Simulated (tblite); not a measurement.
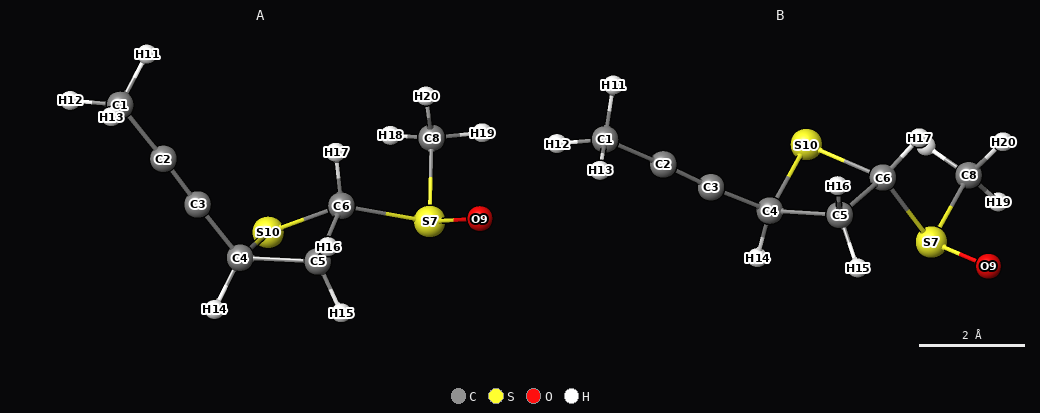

Two geometries of C7H10OS2, drawn at one scale. One is the start of a relaxation, the other its converged end. Style: ball-and-stick. Shown at a tilt.

These are results of GFN2-xTB geometry optimisation, gas phase (tblite), not measurements. 

### Which one is relaxed?

Structure B is the relaxed one. Over 175 geometry steps the energy falls by 6.98 kcal/mol. The largest move after the best rigid fit is that of S10, 1.76 Å. Largest moves by element: S 1.76 Å, H 1.50 Å, O 1.02 Å, C 0.99 Å. Some distances before and after: S7–O9 1.500 → 1.462 Å, C4–S10 1.833 → 1.868 Å, C5–C6 1.557 → 1.522 Å, S7–C8 1.807 → 1.840 Å. Among the angles between lasting bonds that change: S10–C4–H14 113.2° → 107.9°, C5–C6–S7 115.3° → 110.6°, C5–C6–S10 88.8° → 93.5°. Among other motions, torsion angles change about C5–C6 by about 45°, C4–C5 by about 45°, C6–S10 by about 40°.

Time and hardware: the GFN2-xTB geometry optimisation behind this (20 atoms in its input) took 4.7 s on one thread of Intel Xeon at 2.7 GHz, with a peak memory of 0.18 GiB. The host was shared, so the time is rough.
